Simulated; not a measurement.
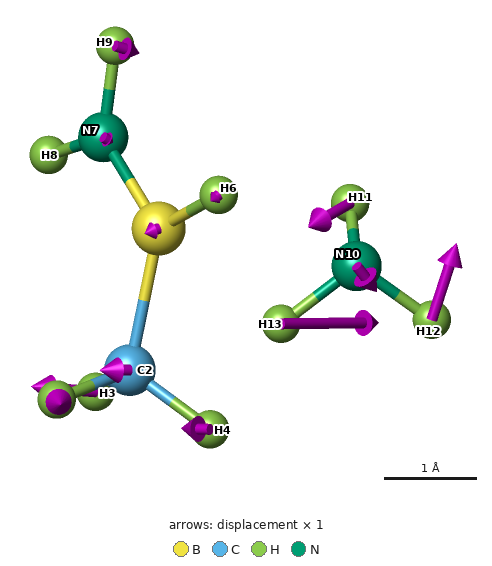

A relaxation of CH$_{9}$BN$_{2}$. The starting structure is drawn; purple arrows show the displacements, at their true length. The two geometries are superimposed by the best rigid fit.

A ball-and-stick model, seen at a tilt.

The run was meant to prepare an end point of a later path (reaction) calculation, from a guessed geometry; whether the relaxed structure still is that end point isn't judged here.

The calculation used an electronic-structure code, RKS PBE/def2-SVP. (no spin polarisation; force threshold 0.03 eV/Å; at most 50 steps)

What happened in the run?

Answer. After 20 accepted moves (22 points after the start) the energy has fallen by 11.9 kJ/mol. Largest force component: 0.5 eV/Å at the start, 0.017 eV/Å at the end. The line search rejected the trial steps at points 7, 12 of the run, counted from 0. The largest move after the best rigid fit is that of an H atom, 1.51 Å. By element the largest moves are H 1.51 Å, N 0.42 Å, C 0.38 Å, B 0.18 Å. Among the contacts that change: B–C 1.594 → 1.575 Å, H–N 1.045 → 1.030 Å. Bond angles that change, for instance: B–C–H 112.3° → 107.7°, B–C–H 108.9° → 111.6°, H–C–H 106.3° → 108.4°. Among other motions, groups turn about B–C by about 30°. The run took 29 s on 2 threads of AMD EPYC 7B13 (Zen 3) (shared host), peak memory 0.15 GiB.

Limits of the set-up: the start holds two separate molecules, 2.2 Å apart at their closest, whose relative position is a soft coordinate and is computed without a dispersion correction.
